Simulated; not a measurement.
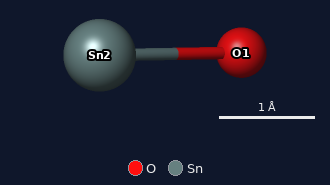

*The structure as given in the input (ball-and-stick view, seen at a tilt; atoms are numbered from 1 in the order of the input). Sticks mark near contacts.*

Bond lengths as drawn: O–Sn 1.82 Å.

# Single-point calculation of SnO

- system: SnO (tin(ii) oxide), multiplicity 3, SMILES [O]=[Sn]
- method: RPA (PBE)/def2-TZVPPD, UKS, core potentials def2-TZVPPD

The geometry is that of the parent species in another charge or spin state. The geometry comes from this level: PBE0-D4/def2-TZVP.

### The input
```yaml
crystal:
  periodic: [false, false, false]
  atoms:
    - {symbol: O, position_ang: [-0.000000, 0.000000, -0.007080]}
    - {symbol: Sn, position_ang: [0.000000, -0.000000, 1.810660]}
basis:
  gaussian:
    orbitals: def2-TZVPPD.json
magnetization:
  spin_polarized: true
  initial_magnetization: 2
hamiltonian:
  xc: pbe
correlation:
  method: rpa
  frozen_orbitals: {O: 1, Sn: 4}
accuracy: high
```

Machine: 1 thread of Arm Neoverse V1, 24 GiB of memory available, shared host.

Run as:
```bash
dft run input.yaml --threads 1 --pin off --max-ram 3480MiB --events-out events.jsonl --progress --plain --runs-dir runs
```

### What the program printed
```
Functional definition: PBE
  name "PBE"
  parameter kappa = 0.804
  parameter beta = 0.06672455060314922
  exchange = pbe_x(kappa = kappa, mu = beta*pi^2/3)
  correlation = pbe_c(beta = beta)
1538 factors; integrals over basis functions are off by at most 3.3e-9 eV
mean field evaluation 1: about -7861.1220 eV, gradient 5.7e1 eV
mean field evaluation 2: about -7861.1200 eV, gradient 5.7e1 eV
mean field evaluation 4: about -7871.7665 eV, gradient 2.0e1 eV
mean field evaluation 8: about -7874.1565 eV, gradient 1.3e0 eV
mean field evaluation 16: about -7874.1640 eV, gradient 2.2e-4 eV
mean field evaluation 32: about -7872.6530 eV, gradient 1.4e1 eV
mean field evaluation 64: about -7874.0973 eV, gradient 3.3e0 eV
mean field evaluation 96: about -7874.1532 eV, gradient 3.2e-1 eV
mean field evaluation 128: about -7874.1585 eV, gradient 1.4e-1 eV
mean field evaluation 160: about -7874.1636 eV, gradient 4.3e-2 eV
mean field -7874.16403685 eV, -289.3701910543 hartree, gradient 3.8e-8 eV, S^2 2.005123; 12 other end points of the search recorded, 0 dependent functions left out
5 core orbitals not correlated: weight in the atoms' cores, before any rotation towards them, 1.000 or more for the frozen orbitals, at most 0.000 for the correlated occupied ones
reference -7839.93478261 eV, -288.1122891623 hartree; 11, 9 occupied and 80, 82 virtual orbitals, 1538 factors
Total energy: -7860.29376306 eV, -288.8604678940 hartree
```

### Summary

| quantity | value |
| --- | --- |
| outcome | converged |
| total energy | −288.860468 hartree |
| SCF energy | −289.370191 hartree |
| correlation energy | −0.748179 hartree |
| basis functions | 96 |
| ⟨S²⟩ | 2.005 |
| SCF solution under orbital rotations | stable |
| wall time | 46 s |
| peak memory | 0.38 GiB |
